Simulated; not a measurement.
C3H9InO (SMILES CC(C)[O][InH2])

Input file:

```
crystal:
  periodic: [false, false, false]
  atoms:
    - {symbol: C, position_ang: [-1.434388, 0.275428, 0.800295]}
    - {symbol: C, position_ang: [-0.025941, -0.031768, 0.323018]}
    - {symbol: C, position_ang: [0.442786, -1.392530, 0.807239]}
    - {symbol: O, position_ang: [0.003766, -0.004756, -1.083440]}
    - {symbol: In, position_ang: [1.114444, 1.256460, -2.142336]}
    - {symbol: H, position_ang: [-1.748095, 1.265186, 0.460188]}
    - {symbol: H, position_ang: [-2.132488, -0.460395, 0.392826]}
    - {symbol: H, position_ang: [-1.497994, 0.250054, 1.891482]}
    - {symbol: H, position_ang: [0.651003, 0.731870, 0.745845]}
    - {symbol: H, position_ang: [1.463395, -1.589414, 0.470723]}
    - {symbol: H, position_ang: [-0.204994, -2.173758, 0.401177]}
    - {symbol: H, position_ang: [0.421915, -1.454123, 1.898635]}
    - {symbol: H, position_ang: [2.033020, 2.307302, -1.148623]}
    - {symbol: H, position_ang: [0.913571, 1.020453, -3.817039]}
basis:
  gaussian: {orbitals: def2-TZVPP}
hamiltonian: {xc: pbe0, dispersion: d4}
output: {orbitals: {seedname: orbitals}}
```

Launched as:

```sh
dft run in.yaml --threads 2 --pin off --events-out ev --progress --plain --max-ram 22528MiB --backend cuda --devices 0, --max-vram 18GiB
```

Geometry: PBE0-D4/def2-TZVP; core potentials replace the inner electrons of In.

The calculation used an electronic-structure code, RKS PBE0-D4/def2-TZVPP.

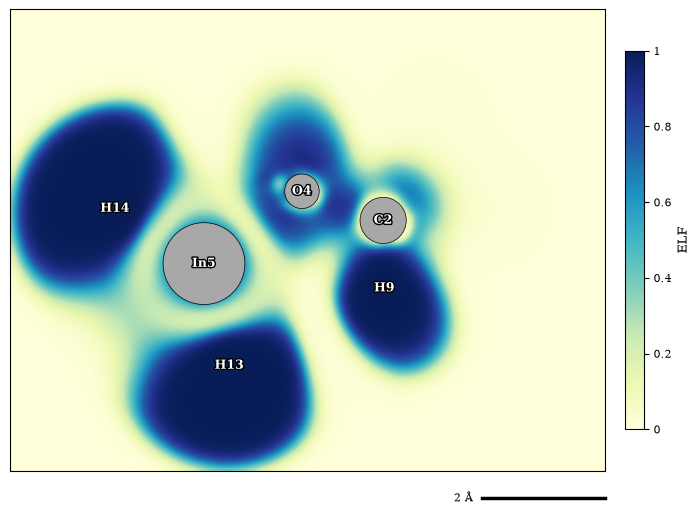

Figure 1. ELF on the plane of atoms O4, C2 and H9. Grey discs cover the atomic cores.

What does the map show?

- Atoms in the plane: C, O, In and H.
- C–O (1.41 Å): the ELF peaks at about 0.90 between the atoms, as expected for a polar covalent bond.
- In–O (1.99 Å): the ELF peaks at about 0.85 in the valence shell of O, 0.5 Å from its nucleus, and drops to about 0.15 between the two atoms.
- C–H (1.10 Å): the ELF climbs to about 1 towards the hydrogen, as it does in any bond to H: a covalent bond by its length.
- In–H (1.70 Å): the ELF climbs to about 1 towards the hydrogen.
- The ELF also peaks beside O4, away from the bonds: lone-pair regions.

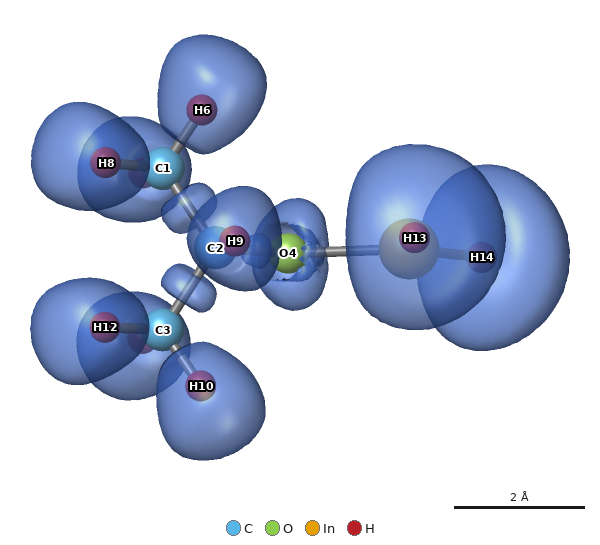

Figure 2. Isosurface of the electron localisation function at 0.8 (blue), seen at a tilt. Core shells and regions of very low density are left out.

Where are the electrons localised?

The surface consists of two regions between bonded C–C atoms (shared pairs), one region between bonded C–O atoms (shared pairs), nine regions around hydrogen nuclei and one region wrapped around O (its valence shell). Profiles from the grid: C–C (1.52 Å): the ELF peaks at about 0.95 between the atoms: a shared electron pair.

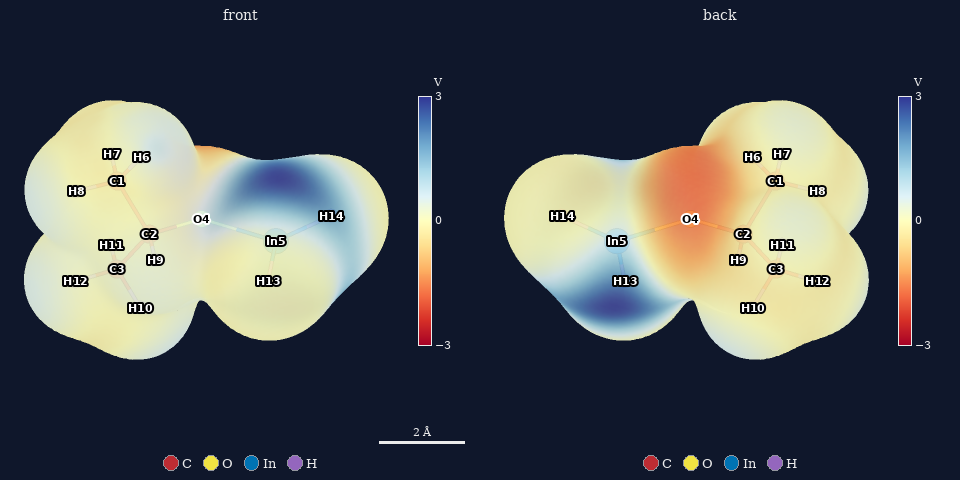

Figure 3. The electrostatic potential painted on the density surface at 0.002 e/bohr³, seen from the front and from behind; red is negative and blue positive.

Describe the electrostatic potential map.

The most negative region (about −1.7 V, or −39 kcal/mol for a unit charge) lies over O4, the most positive (about +2.8 V, or +65 kcal/mol for a unit charge) over In5. O4 is a likely acceptor of a hydrogen bond.

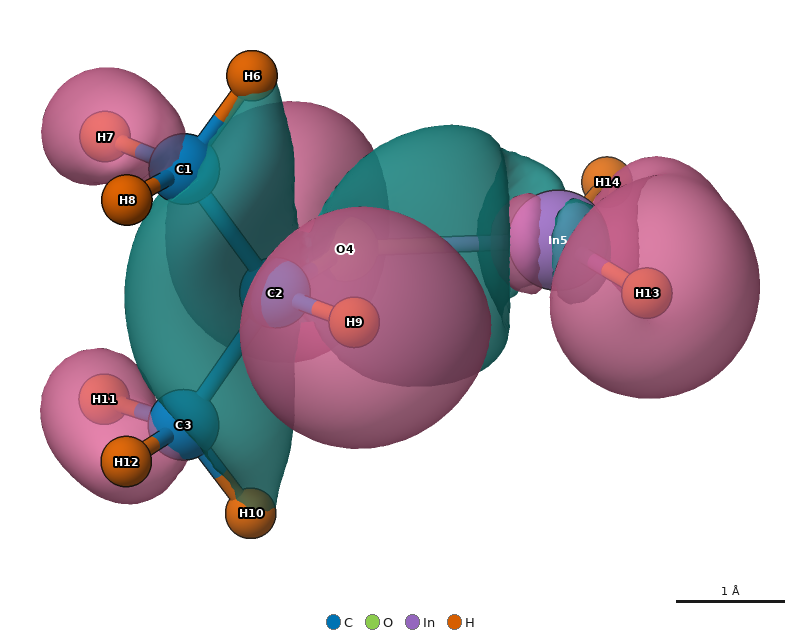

Figure 4. The HOMO−1 at ±0.06 Å⁻³ᐟ² (teal and pink are the two phases), seen at a tilt.

Describe this orbital and give its energy.

Its weight (Hirshfeld) is mainly on O4 (about 50 %), C2 (about 15 %), H9 (about 10 %) and In5 (about 10 %). Its energy is −7.47 eV.

The PBE0-D4/def2-TZVPP single point behind this (14 atoms in its input) took 2.1 s on one NVIDIA H100 GPU, with 2 threads of AMD EPYC 7R13. The host and GPU were shared, so the time is rough. The program was a development build.
